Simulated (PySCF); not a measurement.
# Single-point calculation, with input and output: GaCl (part 1 of 3)

GaCl, SMILES [Cl][Ga], computed with BCCD(T)/STO-6G, RHF (PySCF 2.14.0).

The run did not end well. The geometry comes from this level: PBE0-D4/def2-TZVP.

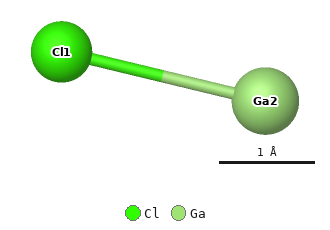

*The structure as given in the input (ball-and-stick view, seen at an oblique angle; atoms are numbered from 1 in the order of the input). Sticks mark near contacts.*

Bond lengths as drawn: Cl–Ga 2.22 Å.

**Input (calc.py)**
```python
from pyscf import gto, cc
from pyscf.cc.bccd import bccd_kernel_

mol = gto.M(
    atom='''
Cl   0.000000   0.000000  -0.023560
Ga   0.000000   0.000000   2.192160
''',
    verbose=4,
    spin=0,
    max_memory=1860,
    charge=0,
    basis='sto-6g',
)

myscf = mol.RHF()
myscf.conv_tol = 1e-10
myscf.kernel()
if not myscf.converged:
    myscf = myscf.newton().run(myscf.mo_coeff, myscf.mo_occ)

mycc = cc.CCSD(myscf, frozen=14).run()
mycc = bccd_kernel_(mycc, diis=True)
e_t = mycc.ccsd_t()
etot = mycc.e_tot + e_t
print('E = %.10f Eh' % etot)
```

Hardware: 1 thread of Arm Neoverse V1, 24 GiB of memory available, shared host.

Run as:
```bash
OMP_NUM_THREADS=1 python calc.py
```

**What the program printed**
```
PySCF version 2.14.0

[INPUT] num. atoms = 2
[INPUT] num. electrons = 48
[INPUT] charge = 0
[INPUT] spin (= nelec alpha-beta = 2S) = 0
[INPUT] symmetry False subgroup None
[INPUT] Mole.unit = angstrom
[INPUT] Symbol           X                Y                Z      unit          X                Y                Z       unit  Magmom
[INPUT]  1 Cl     0.000000000000   0.000000000000  -0.023560000000 AA    0.000000000000   0.000000000000  -0.044521947495 Bohr   0.0
[INPUT]  2 Ga     0.000000000000   0.000000000000   2.192160000000 AA    0.000000000000   0.000000000000   4.142582021227 Bohr   0.0

nuclear repulsion = 125.862649682649
number of shells = 13
number of NR pGTOs = 162
number of NR cGTOs = 27
basis = sto-6g
ecp = {}

******** <class 'pyscf.scf.hf.RHF'> ********
method = RHF
initial guess = minao
damping factor = 0
level_shift factor = 0
DIIS = <class 'pyscf.scf.diis.CDIIS'>
diis_start_cycle = 1
diis_space = 8
diis_damp = 0
SCF conv_tol = 1e-10
SCF conv_tol_grad = None
SCF max_cycles = 50
direct_scf = True
direct_scf_tol = 1e-13
Set gradient conv threshold to 1e-05
Initial guess from minao.
init E= -2368.30986276698
  HOMO = -0.532161568712532  LUMO = -0.21036342165194  gap/eV = 8.75657
cycle= 1 E= -2370.60111862726  delta_E= -2.29  |g|= 0.278  |ddm|= 1.43
  HOMO = -0.145204643807375  LUMO = 0.162606940386971  gap/eV = 8.37598
cycle= 2 E= -2370.62777604457  delta_E= -0.0267  |g|= 0.0611  |ddm|= 0.496
  HOMO = -0.164130747994645  LUMO = 0.168535271228933  gap/eV = 9.05230
cycle= 3 E= -2370.6337357839  delta_E= -0.00596  |g|= 0.0408  |ddm|= 0.254
  HOMO = -0.203718967086494  LUMO = 0.158544191008366  gap/eV = 9.85768
cycle= 4 E= -2370.6370253369  delta_E= -0.00329  |g|= 0.0158  |ddm|= 0.256
  HOMO = -0.217070804764562  LUMO = 0.156400472209704  gap/eV = 10.16267
cycle= 5 E= -2370.63744075506  delta_E= -0.000415  |g|= 0.00309  |ddm|= 0.124
  HOMO = -0.216309206126948  LUMO = 0.156318795140609  gap/eV = 10.13972
cycle= 6 E= -2370.63746030064  delta_E= -1.95e-05  |g|= 0.00309  |ddm|= 0.0244
  HOMO = -0.215495151803972  LUMO = 0.156264603985644  gap/eV = 10.11610
cycle= 7 E= -2370.63743258272  delta_E= 2.77e-05  |g|= 0.00358  |ddm|= 0.0144
  HOMO = -0.213068035421178  LUMO = 0.156267514904506  gap/eV = 10.05013
cycle= 8 E= -2370.63732229406  delta_E= 0.00011  |g|= 0.00283  |ddm|= 0.0769
  HOMO = -0.211059007215309  LUMO = 0.157097196965852  gap/eV = 10.01804
cycle= 9 E= -2370.63696272381  delta_E= 0.00036  |g|= 0.0101  |ddm|= 0.265
  HOMO = -0.212844001359254  LUMO = 0.157286570595333  gap/eV = 10.07177
cycle= 10 E= -2370.6374133785  delta_E= -0.000451  |g|= 0.00662  |ddm|= 0.342
  HOMO = -0.212996369129951  LUMO = 0.158833590609982  gap/eV = 10.11801
[... cycles 11 to 40 left out ...]
cycle= 41 E= -2370.63681087966  delta_E= -0.000249  |g|= 0.0178  |ddm|= 0.0392
  HOMO = -0.20660918674215  LUMO = 0.158251331555995  gap/eV = 9.92836
cycle= 42 E= -2370.63671540492  delta_E= 9.55e-05  |g|= 0.0176  |ddm|= 0.123
  HOMO = -0.203743487592387  LUMO = 0.158144930437254  gap/eV = 9.84749
cycle= 43 E= -2370.63689051787  delta_E= -0.000175  |g|= 0.0156  |ddm|= 0.131
  HOMO = -0.200334753895194  LUMO = 0.158819334082004  gap/eV = 9.77308
cycle= 44 E= -2370.63687013013  delta_E= 2.04e-05  |g|= 0.0187  |ddm|= 0.0846
  HOMO = -0.20312783629022  LUMO = 0.158251023747049  gap/eV = 9.83362
cycle= 45 E= -2370.63689556168  delta_E= -2.54e-05  |g|= 0.0159  |ddm|= 0.0721
  HOMO = -0.199312397521163  LUMO = 0.15924307215069  gap/eV = 9.75679
cycle= 46 E= -2370.63690397879  delta_E= -8.42e-06  |g|= 0.02  |ddm|= 0.14
  HOMO = -0.201963433628676  LUMO = 0.158479077653482  gap/eV = 9.80814
cycle= 47 E= -2370.63694080248  delta_E= -3.68e-05  |g|= 0.0164  |ddm|= 0.079
  HOMO = -0.201360131494923  LUMO = 0.158611369522919  gap/eV = 9.79532
cycle= 48 E= -2370.63692309656  delta_E= 1.77e-05  |g|= 0.0172  |ddm|= 0.00727
  HOMO = -0.200911699525391  LUMO = 0.158733962917789  gap/eV = 9.78646
cycle= 49 E= -2370.63692029155  delta_E= 2.81e-06  |g|= 0.0177  |ddm|= 0.0165
  HOMO = -0.201150737853171  LUMO = 0.158680088095388  gap/eV = 9.79150
cycle= 50 E= -2370.63692780847  delta_E= -7.52e-06  |g|= 0.0174  |ddm|= 0.00269
SCF not converged.
SCF energy = -2370.63692780847

******** <class 'pyscf.soscf.newton_ah.SecondOrderRHF'> ********
method = SecondOrderRHF
initial guess = minao
damping factor = 0
level_shift factor = 0
DIIS = <class 'pyscf.scf.diis.CDIIS'>
diis_start_cycle = 1
diis_space = 8
diis_damp = 0
SCF conv_tol = 1e-10
SCF conv_tol_grad = None
SCF max_cycles = 50
direct_scf = True
direct_scf_tol = 1e-13
******** <class 'pyscf.scf.hf.RHF'> Newton solver flags ********
SCF tol = 1e-10
conv_tol_grad = None
max. SCF cycles = 50
direct_scf = True
direct_scf_tol = 1e-13
max_cycle_inner = 12
max_stepsize = 0.05
ah_start_tol = 1e+09
ah_level_shift = 0
ah_conv_tol = 1e-12
ah_lindep = 1e-14
ah_start_cycle = 1
ah_max_cycle = 40
ah_grad_trust_region = 2.5
kf_interval = 4
kf_trust_region = 5
canonicalization = True
Set conv_tol_grad to 1e-05
  HOMO = -0.225804110917223  LUMO = 0.152863142822041  gap/eV = 10.30406
Initial guess E= -2370.63692780847  |g|= 0.0174456
macro= 0  E= -2370.63751906219  delta_E= -0.000591254  |g|= 0.00226131  3 KF 10 JK
macro= 1  E= -2370.63756307926  delta_E= -4.40171e-05  |g|= 0.00588887  1 KF 7 JK
macro= 2  E= -2370.63275415427  delta_E= 0.00480892  |g|= 0.01806  2 KF 8 JK
macro= 3  E= -2370.63826309719  delta_E= -0.00550894  |g|= 0.0939722  2 KF 5 JK
macro= 4  E= -2370.63919188595  delta_E= -0.000928789  |g|= 0.00298219  3 KF 15 JK
macro= 5  E= -2370.63936471351  delta_E= -0.000172828  |g|= 0.014845  2 KF 10 JK
macro= 6  E= -2370.63976756378  delta_E= -0.00040285  |g|= 0.00108578  4 KF 23 JK
macro= 7  E= -2370.63978000487  delta_E= -1.24411e-05  |g|= 0.00197471  1 KF 5 JK
macro= 8  E= -2370.63723269589  delta_E= 0.00254731  |g|= 0.00288912  2 KF 12 JK
macro= 9  E= -2370.64016103456  delta_E= -0.00292834  |g|= 0.00726113  3 KF 13 JK
macro= 10  E= -2370.64061681745  delta_E= -0.000455783  |g|= 0.0153238  2 KF 8 JK
macro= 11  E= -2370.64021384113  delta_E= 0.000402976  |g|= 0.00933803  2 KF 8 JK
macro= 12  E= -2370.64208460377  delta_E= -0.00187076  |g|= 0.00636244  3 KF 13 JK
macro= 13  E= -2370.64229075629  delta_E= -0.000206153  |g|= 0.0222924  3 KF 12 JK
macro= 14  E= -2370.63156157269  delta_E= 0.0107292  |g|= 0.0116486  2 KF 9 JK
macro= 15  E= -2370.64175807945  delta_E= -0.0101965  |g|= 0.113725  2 KF 5 JK
macro= 16  E= -2370.64306519958  delta_E= -0.00130712  |g|= 0.00470283  3 KF 11 JK
macro= 17  E= -2370.64309599272  delta_E= -3.07931e-05  |g|= 0.000141201  4 KF 20 JK
macro= 18  E= -2370.64309599772  delta_E= -4.99949e-09  |g|= 8.22227e-06  2 KF 13 JK
macro= 19  E= -2370.64309599772  delta_E= 4.54747e-13  |g|= 2.54278e-06  1 KF 2 JK
Canonicalize SCF orbitals
macro X = 20  E=-2370.64309599772  |g|= 2.54278e-06  total 48 KF 230 JK
converged SCF energy = -2370.64309599772

******** <class 'pyscf.cc.ccsd.CCSD'> ********
CC2 = 0
CCSD nocc = 10, nmo = 13
frozen orbitals 14
max_cycle = 50
direct = 0
conv_tol = 1e-07
conv_tol_normt = 1e-05
diis_space = 6
diis_start_cycle = 0
diis_start_energy_diff = 1e+09
Init t2, MP2 energy = -2370.68651182766  E_corr(MP2) -0.043415829946876
Init E_corr(CCSD) = -0.0434158299474297
cycle = 1  E_corr(CCSD) = -0.0534797924374648  dE = -0.0100639625  norm(t1,t2) = 0.0904724
cycle = 2  E_corr(CCSD) = -0.0616836531568475  dE = -0.00820386072  norm(t1,t2) = 0.0776798
cycle = 3  E_corr(CCSD) = -0.0606867702280473  dE = 0.000996882929  norm(t1,t2) = 0.0799733
cycle = 4  E_corr(CCSD) = -0.0445791832146118  dE = 0.016107587  norm(t1,t2) = 0.0789967
cycle = 5  E_corr(CCSD) = -0.0391594276090346  dE = 0.00541975561  norm(t1,t2) = 0.0645393
cycle = 6  E_corr(CCSD) = -0.0487287113096942  dE = -0.0095692837  norm(t1,t2) = 0.0637975
cycle = 7  E_corr(CCSD) = -0.042960819335044  dE = 0.00576789197  norm(t1,t2) = 0.0552166
cycle = 8  E_corr(CCSD) = -0.0442788945654033  dE = -0.00131807523  norm(t1,t2) = 0.0365419
cycle = 9  E_corr(CCSD) = -0.0416637318510923  dE = 0.00261516271  norm(t1,t2) = 0.0280868
cycle = 10  E_corr(CCSD) = -0.0447753783277993  dE = -0.00311164648  norm(t1,t2) = 0.0265624
cycle = 11  E_corr(CCSD) = -0.0432259030032821  dE = 0.00154947532  norm(t1,t2) = 0.0212556
cycle = 12  E_corr(CCSD) = -0.0431590367799701  dE = 6.68662233e-05  norm(t1,t2) = 0.02082
cycle = 13  E_corr(CCSD) = -0.0433126075629234  dE = -0.000153570783  norm(t1,t2) = 0.0202714
cycle = 14  E_corr(CCSD) = -0.0431301190895359  dE = 0.000182488473  norm(t1,t2) = 0.0158184
cycle = 15  E_corr(CCSD) = -0.0443753654890726  dE = -0.0012452464  norm(t1,t2) = 0.0142052
cycle = 16  E_corr(CCSD) = -0.0442320116604327  dE = 0.000143353829  norm(t1,t2) = 0.0114171
cycle = 17  E_corr(CCSD) = -0.0442491362377644  dE = -1.71245773e-05  norm(t1,t2) = 0.0105906
cycle = 18  E_corr(CCSD) = -0.0445734668989237  dE = -0.000324330661  norm(t1,t2) = 0.01058
cycle = 19  E_corr(CCSD) = -0.0452516285733098  dE = -0.000678161674  norm(t1,t2) = 0.0100663
cycle = 20  E_corr(CCSD) = -0.0453314369310758  dE = -7.98083578e-05  norm(t1,t2) = 0.00949885
cycle = 21  E_corr(CCSD) = -0.0454634094875582  dE = -0.000131972556  norm(t1,t2) = 0.0101432
cycle = 22  E_corr(CCSD) = -0.046229497983103  dE = -0.000766088496  norm(t1,t2) = 0.00851551
cycle = 23  E_corr(CCSD) = -0.0465242187433469  dE = -0.00029472076  norm(t1,t2) = 0.00736286
cycle = 24  E_corr(CCSD) = -0.0465613683766729  dE = -3.71496333e-05  norm(t1,t2) = 0.0076447
cycle = 25  E_corr(CCSD) = -0.0465657634598535  dE = -4.39508318e-06  norm(t1,t2) = 0.00745183
cycle = 26  E_corr(CCSD) = -0.0465405472189123  dE = 2.52162409e-05  norm(t1,t2) = 0.00665339
cycle = 27  E_corr(CCSD) = -0.0466044025679833  dE = -6.38553491e-05  norm(t1,t2) = 0.00633102
cycle = 28  E_corr(CCSD) = -0.0464978245100275  dE = 0.000106578058  norm(t1,t2) = 0.00541581
cycle = 29  E_corr(CCSD) = -0.0462089876966312  dE = 0.000288836813  norm(t1,t2) = 0.00404713
cycle = 30  E_corr(CCSD) = -0.046005402586318  dE = 0.00020358511  norm(t1,t2) = 0.00346793
cycle = 31  E_corr(CCSD) = -0.0460376516097945  dE = -3.22490235e-05  norm(t1,t2) = 0.00337512
cycle = 32  E_corr(CCSD) = -0.0460047653822946  dE = 3.28862275e-05  norm(t1,t2) = 0.00323404
cycle = 33  E_corr(CCSD) = -0.0460062984239083  dE = -1.53304161e-06  norm(t1,t2) = 0.00313609
cycle = 34  E_corr(CCSD) = -0.0459930201504508  dE = 1.32782735e-05  norm(t1,t2) = 0.00311547
cycle = 35  E_corr(CCSD) = -0.0460114062297523  dE = -1.83860793e-05  norm(t1,t2) = 0.00309685
cycle = 36  E_corr(CCSD) = -0.0459576597707963  dE = 5.3746459e-05  norm(t1,t2) = 0.00324049
cycle = 37  E_corr(CCSD) = -0.0459772352523485  dE = -1.95754816e-05  norm(t1,t2) = 0.00279149
cycle = 38  E_corr(CCSD) = -0.0461125222760948  dE = -0.000135287024  norm(t1,t2) = 0.00235616
cycle = 39  E_corr(CCSD) = -0.0461145858137879  dE = -2.06353769e-06  norm(t1,t2) = 0.00159486
cycle = 40  E_corr(CCSD) = -0.0461373627525325  dE = -2.27769387e-05  norm(t1,t2) = 0.00166147
cycle = 41  E_corr(CCSD) = -0.0461668265375399  dE = -2.9463785e-05  norm(t1,t2) = 0.00150807
cycle = 42  E_corr(CCSD) = -0.0461655587401859  dE = 1.26779735e-06  norm(t1,t2) = 0.00136345
cycle = 43  E_corr(CCSD) = -0.046170316744766  dE = -4.75800458e-06  norm(t1,t2) = 0.00135232
cycle = 44  E_corr(CCSD) = -0.0461881832683087  dE = -1.78665235e-05  norm(t1,t2) = 0.00140533
cycle = 45  E_corr(CCSD) = -0.0462504245982961  dE = -6.224133e-05  norm(t1,t2) = 0.00119461
cycle = 46  E_corr(CCSD) = -0.046370779623127  dE = -0.000120355025  norm(t1,t2) = 0.00103767
cycle = 47  E_corr(CCSD) = -0.0463572946839018  dE = 1.34849392e-05  norm(t1,t2) = 0.00101486
cycle = 48  E_corr(CCSD) = -0.0463687427040982  dE = -1.14480202e-05  norm(t1,t2) = 0.000954686
cycle = 49  E_corr(CCSD) = -0.0463754280377516  dE = -6.68533365e-06  norm(t1,t2) = 0.000894223
cycle = 50  E_corr(CCSD) = -0.0463832769337755  dE = -7.84889602e-06  norm(t1,t2) = 0.000896852
CCSD not converged
E(CCSD) = -2370.68947927465  E_corr = -0.04638327693377554
BCCD loop starts.

******** <class 'pyscf.cc.ccsd.CCSD'> ********
CC2 = 0
CCSD nocc = 10, nmo = 13
frozen orbitals 14
max_cycle = 50
direct = 0
conv_tol = 1e-07
conv_tol_normt = 1e-05
diis_space = 6
diis_start_cycle = 0
diis_start_energy_diff = 1e+09
Init E_corr(CCSD) = -0.0314931866068454
cycle = 1  E_corr(CCSD) = -0.0800804757188743  dE = -0.0485872891  norm(t1,t2) = 0.259052
cycle = 2  E_corr(CCSD) = -0.0721646295845523  dE = 0.00791584613  norm(t1,t2) = 0.0913667
cycle = 3  E_corr(CCSD) = -0.0737740543116515  dE = -0.00160942473  norm(t1,t2) = 0.0612295
cycle = 4  E_corr(CCSD) = -0.0734840998726529  dE = 0.000289954439  norm(t1,t2) = 0.0617598
cycle = 5  E_corr(CCSD) = -0.0733572472056574  dE = 0.000126852667  norm(t1,t2) = 0.0482785
cycle = 6  E_corr(CCSD) = -0.0733232658770437  dE = 3.39813286e-05  norm(t1,t2) = 0.0457042
cycle = 7  E_corr(CCSD) = -0.0733148377664794  dE = 8.42811056e-06  norm(t1,t2) = 0.0438645
cycle = 8  E_corr(CCSD) = -0.072979227301524  dE = 0.000335610465  norm(t1,t2) = 0.0527417
cycle = 9  E_corr(CCSD) = -0.0728478087173703  dE = 0.000131418584  norm(t1,t2) = 0.0391471
cycle = 10  E_corr(CCSD) = -0.0722517980683012  dE = 0.000596010649  norm(t1,t2) = 0.0121974
cycle = 11  E_corr(CCSD) = -0.0724101466813504  dE = -0.000158348613  norm(t1,t2) = 0.00460332
cycle = 12  E_corr(CCSD) = -0.0724045169932658  dE = 5.62968808e-06  norm(t1,t2) = 0.0031348
cycle = 13  E_corr(CCSD) = -0.0723375717885873  dE = 6.69452047e-05  norm(t1,t2) = 0.00258626
cycle = 14  E_corr(CCSD) = -0.0723491293488299  dE = -1.15575602e-05  norm(t1,t2) = 0.00266667
cycle = 15  E_corr(CCSD) = -0.0723488855984183  dE = 2.43750412e-07  norm(t1,t2) = 0.00259301
cycle = 16  E_corr(CCSD) = -0.0723553611838191  dE = -6.4755854e-06  norm(t1,t2) = 0.00260005
cycle = 17  E_corr(CCSD) = -0.072350912380541  dE = 4.44880328e-06  norm(t1,t2) = 0.00259918
cycle = 18  E_corr(CCSD) = -0.0723554147292951  dE = -4.50234875e-06  norm(t1,t2) = 0.0025368
cycle = 19  E_corr(CCSD) = -0.0723659162304302  dE = -1.05015011e-05  norm(t1,t2) = 0.00209275
cycle = 20  E_corr(CCSD) = -0.0723888986285079  dE = -2.29823981e-05  norm(t1,t2) = 0.00144222
cycle = 21  E_corr(CCSD) = -0.0724062246947163  dE = -1.73260662e-05  norm(t1,t2) = 0.00107297
cycle = 22  E_corr(CCSD) = -0.0724195850498022  dE = -1.33603551e-05  norm(t1,t2) = 0.000867216
cycle = 23  E_corr(CCSD) = -0.0724142627107894  dE = 5.32233901e-06  norm(t1,t2) = 0.000626338
cycle = 24  E_corr(CCSD) = -0.0724095747731253  dE = 4.68793766e-06  norm(t1,t2) = 0.000330778
cycle = 25  E_corr(CCSD) = -0.0724102088731226  dE = -6.34099997e-07  norm(t1,t2) = 0.000201661
cycle = 26  E_corr(CCSD) = -0.0724113158145592  dE = -1.10694144e-06  norm(t1,t2) = 0.000172242
cycle = 27  E_corr(CCSD) = -0.0724111736364348  dE = 1.42178124e-07  norm(t1,t2) = 0.000174494
cycle = 28  E_corr(CCSD) = -0.0724112366599574  dE = -6.30235226e-08  norm(t1,t2) = 0.000173027
cycle = 29  E_corr(CCSD) = -0.0724117500630602  dE = -5.13403103e-07  norm(t1,t2) = 0.000170009
cycle = 30  E_corr(CCSD) = -0.0724118092857793  dE = -5.92227191e-08  norm(t1,t2) = 0.000169961
cycle = 31  E_corr(CCSD) = -0.0724118718086806  dE = -6.25229012e-08  norm(t1,t2) = 0.000170046
cycle = 32  E_corr(CCSD) = -0.0724119437834859  dE = -7.19748054e-08  norm(t1,t2) = 0.00017003
cycle = 33  E_corr(CCSD) = -0.0724111761237325  dE = 7.67659753e-07  norm(t1,t2) = 0.000171369
cycle = 34  E_corr(CCSD) = -0.0724107044965248  dE = 4.71627208e-07  norm(t1,t2) = 0.000162663
cycle = 35  E_corr(CCSD) = -0.0724105642926412  dE = 1.40203884e-07  norm(t1,t2) = 0.000145848
cycle = 36  E_corr(CCSD) = -0.0724102793166314  dE = 2.8497601e-07  norm(t1,t2) = 0.000103591
cycle = 37  E_corr(CCSD) = -0.0724097994943174  dE = 4.79822314e-07  norm(t1,t2) = 0.000100031
cycle = 38  E_corr(CCSD) = -0.0724101108449594  dE = -3.11350642e-07  norm(t1,t2) = 0.000103202
cycle = 39  E_corr(CCSD) = -0.0724099658982515  dE = 1.44946708e-07  norm(t1,t2) = 9.48358e-05
cycle = 40  E_corr(CCSD) = -0.0724102442228737  dE = -2.78324622e-07  norm(t1,t2) = 9.74497e-05
cycle = 41  E_corr(CCSD) = -0.0724103550150871  dE = -1.10792213e-07  norm(t1,t2) = 9.21461e-05
cycle = 42  E_corr(CCSD) = -0.0724108130642413  dE = -4.58049154e-07  norm(t1,t2) = 8.79946e-05
cycle = 43  E_corr(CCSD) = -0.0724108162813924  dE = -3.21715113e-09  norm(t1,t2) = 8.80992e-05
cycle = 44  E_corr(CCSD) = -0.0724106013780352  dE = 2.14903357e-07  norm(t1,t2) = 8.86074e-05
cycle = 45  E_corr(CCSD) = -0.0724099983506365  dE = 6.03027399e-07  norm(t1,t2) = 8.5925e-05
cycle = 46  E_corr(CCSD) = -0.0724099716480025  dE = 2.6702634e-08  norm(t1,t2) = 8.53967e-05
cycle = 47  E_corr(CCSD) = -0.0724099418127308  dE = 2.98352717e-08  norm(t1,t2) = 8.55677e-05
cycle = 48  E_corr(CCSD) = -0.0724100554131481  dE = -1.13600417e-07  norm(t1,t2) = 8.64003e-05
cycle = 49  E_corr(CCSD) = -0.072410434991239  dE = -3.79578091e-07  norm(t1,t2) = 8.41656e-05
cycle = 50  E_corr(CCSD) = -0.0724105019188656  dE = -6.69276266e-08  norm(t1,t2) = 8.41828e-05
CCSD not converged
E(CCSD) = -2370.688323885125  E_corr = -0.07241050191886557

WARN: CC not converged

BCC iter:    0  E:   -2370.688323885125  dE:    1.155e-03  |t1|:    6.823e-02
```

Time and hardware: the PySCF run behind this (2 atoms in its input) lasted 4.2 s of wall time on one thread of Arm Neoverse V1. The machine was shared with other jobs.
